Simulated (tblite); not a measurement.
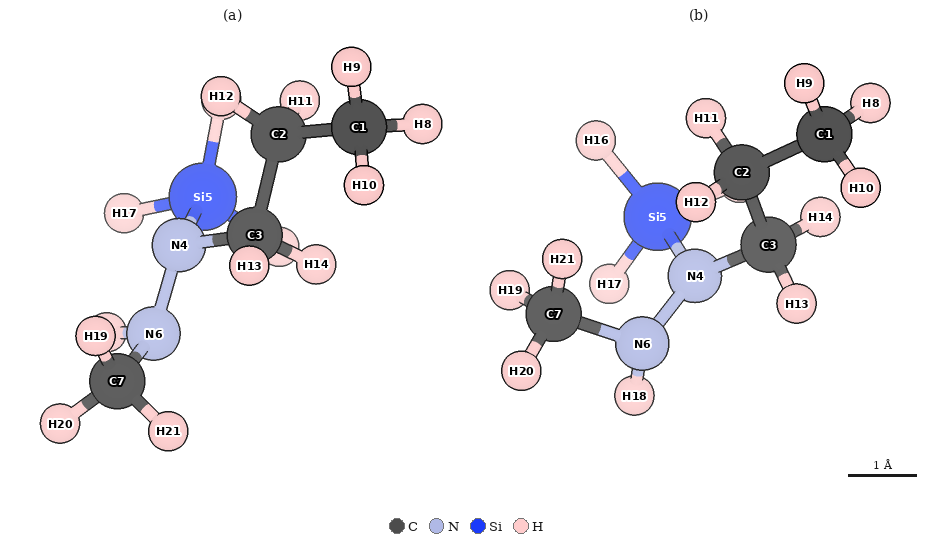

The structure of C₄H₁₄N₂Si before (left) and after (right) a relaxation, at one scale.

A ball-and-stick model, seen from a free direction.

Theory: GFN2-xTB geometry optimisation, gas phase in tblite. 

> Describe what moved and what it gained.

The energy falls by 26.2 kcal/mol in 243 geometry steps. The atom that moves furthest after the best rigid fit is an H atom (2.76 Å). By element the largest moves are H 2.76 Å, C 1.10 Å, N 0.94 Å, Si 0.36 Å. Near-neighbour distances that change, for instance: N–Si 1.783 → 1.723 Å, H–N 1.062 → 1.018 Å, N–N 1.381 → 1.416 Å, C–H 1.121 → 1.089 Å. Bond angles that change, for instance: Si–N–N 105.8° → 122.8°, C–N–Si 110.6° → 122.6°, N–C–H 117.2° → 107.7°. Among other motions, groups turn about C–N by about 45°, C–C by about 35°. Cost: 1.5 s on 1 thread of Intel(R) Xeon(R) 6975P-C, with other jobs on the host.
